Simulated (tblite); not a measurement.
# Run report: C$_{5}$H$_{11}$AsB, frequency calculation

System: C$_{5}$H$_{11}$AsB, multiplicity 2.
Method: GFN2-xTB harmonic vibrations, gas phase (tblite 0.8.0).

It belongs to a series of runs on one base structure; here: H removed from sp3 C.

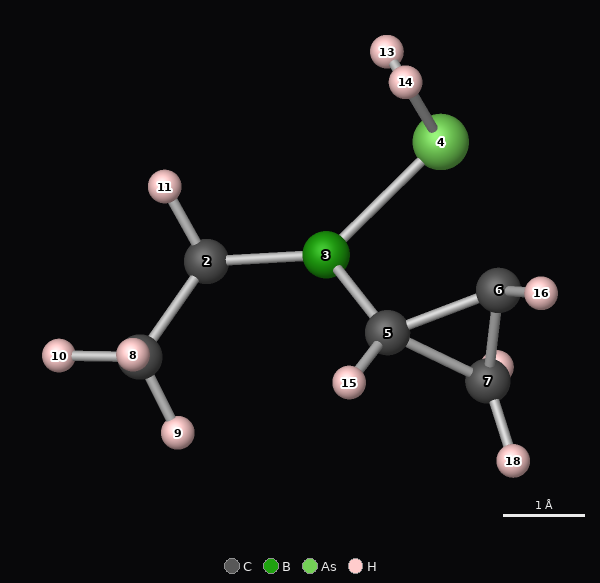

*The structure as given in the input (ball-and-stick view, seen at a tilt; atoms are numbered from 1 in the order of the input).*

Bond lengths as drawn: As–B 2.01 Å, As–H 1.50 to 1.57 Å, B–C 1.55 to 1.57 Å, C–C 1.46 to 1.54 Å and C–H 1.08 to 1.10 Å.

## Summary

| quantity | value |
| --- | --- |
| outcome | converged |
| total energy | −537.9415 eV |
| zero-point energy | 87.2080 kcal/mol |
| hardware | 1 CPU thread, shared host |
| wall time | 0.52 s |
| peak memory | 0.18 GiB |

## The input
```
{"job": {"kind": "ir", "xc": "GFN2-xTB", "basis": "xTB"}, "charge": 0, "multiplicity": 2}
C     -1.546313    -1.911594    -0.399433
C     -1.561211    -0.392830    -0.593257
B     -0.301540     0.391768    -0.081771
As     0.093682     2.365042    -0.002487
C      0.979546    -0.162412     0.597010
C      1.878892     0.970098     0.975130
C      2.246645     0.181426    -0.199326
H     -1.485981    -2.159480     0.658249
H     -0.687554    -2.351144    -0.902442
H     -2.449296    -2.366389    -0.803561
H     -2.457055     0.015197    -0.108175
H     -1.700760    -0.175909    -1.659761
H     -1.181946     3.079179    -0.568946
H     -0.502109     2.467613     1.365424
H      1.016662    -1.081778     1.175910
H      2.464867     1.039453     1.875843
H      2.102926     0.605034    -1.190262
H      3.081786    -0.506956    -0.149801
```

The first line tells a small driver script what to run in tblite; the rest is the geometry in Å.

Launched with:
```bash
OMP_NUM_THREADS=1 python <driver script> task.json out
```

## Log
```
mode    cm-1     km/mol
  1      40.9      1.23
  2      50.4      2.53
  3      87.0      0.14
  4     130.7      0.12
  5     202.8      0.06
  6     226.3      1.05
  7     263.8      1.31
  8     336.9      0.67
  9     364.1     17.49
 10     408.0     20.81
 11     534.3      9.88
 12     558.2     25.29
 13     624.6    114.86
 14     708.2     52.56
 15     786.0     12.93
 16     812.0      0.06
 17     845.5     22.30
 18     895.8     23.48
 19     950.1     26.73
 20     964.1      4.50
 21     988.4    131.01
 22    1004.7     51.61
 23    1018.4    110.35
 24    1028.8      3.39
 25    1032.0      0.85
 26    1085.7     15.83
 27    1089.7     13.39
 28    1132.3     36.85
 29    1214.6     83.49
 30    1226.9      1.13
 31    1305.5     16.43
 32    1334.6     21.05
 33    1415.1      1.28
 34    1449.6      8.74
 35    1451.5      5.04
 36    1507.2    805.09
 37    1510.1     67.03
 38    1512.1     22.62
 39    1947.2    531.55
 40    2900.9     31.98
 41    2928.2     25.69
 42    2970.0     14.36
 43    2983.0     63.68
 44    3016.0     53.12
 45    3029.1     37.63
 46    3029.3     44.76
 47    3034.3     24.36
 48    3068.1     58.31
```

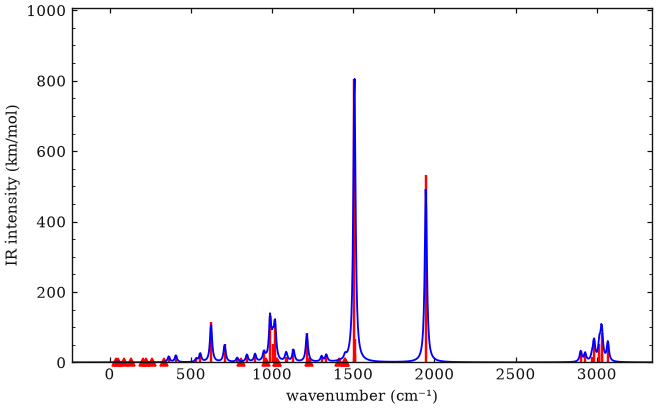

*Harmonic infrared spectrum, unscaled: sticks (degenerate modes added up, dark ones marked on the axis) with a Lorentzian envelope of 16 cm⁻¹ full width, scaled to the tallest stick.*

48 modes from 41 to 3068 cm⁻¹, none imaginary. The strongest line is at 1507 cm⁻¹ (805 km/mol).

Hardware: one thread of Arm Neoverse V2. The machine was shared with other jobs.
